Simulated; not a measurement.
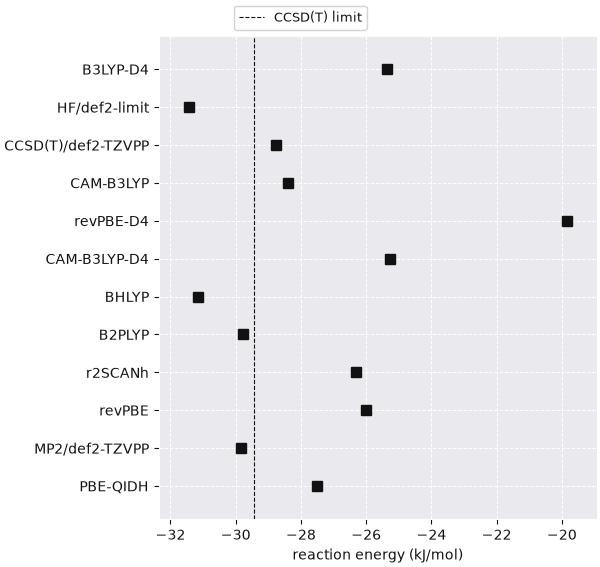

Electronic reaction energy of Si₃H₆F₂ (F[Si](F)([SiH3])[SiH3]) + GaH₂F ([F][GaH2]) → GaSiH₄F ([F][GaH][SiH3]) + Si₂H₄F₂ (F[SiH](F)[SiH3]) (SMILES in brackets) at several levels (functionals in def2-TZVPP unless a basis is named), isolated molecules at PBE0-D4 triple-zeta geometries, minima by their frequencies, no zero-point or thermal terms. The line is frozen-core CCSD(T) at the basis limit (MP2 extrapolated from triple and quadruple zeta, plus CCSD(T) less MP2 in a smaller set). B2PLYP and PBE-QIDH hold a correlation term that converges slowly with the basis, so part of the distance to the limit is basis error. No dispersion term is added to CAM-B3LYP, BHLYP, B2PLYP, r2SCANh, revPBE and PBE-QIDH. The distance of CCSD(T)/def2-TZVPP and MP2/def2-TZVPP to the limit includes basis error.

**What range do the values span, the line included?**

From −31.4 kJ/mol (HF/def2-limit) to −19.9 kJ/mol (revPBE-D4).

**What do zero-point energy and temperature add?**

Zero-point change 4.1 kJ/mol; at 298.15 K and 1 bar the CCSD(T) limit plus thermal terms gives an enthalpy of reaction of −26.2 and a free energy of −33.3 kJ/mol (harmonic PBE0-D4 modes, ideal gas).

Known limits of this run: no scalar relativity up to krypton; outer-core shells are correlated without core-valence functions, which makes the correlated values less sure.
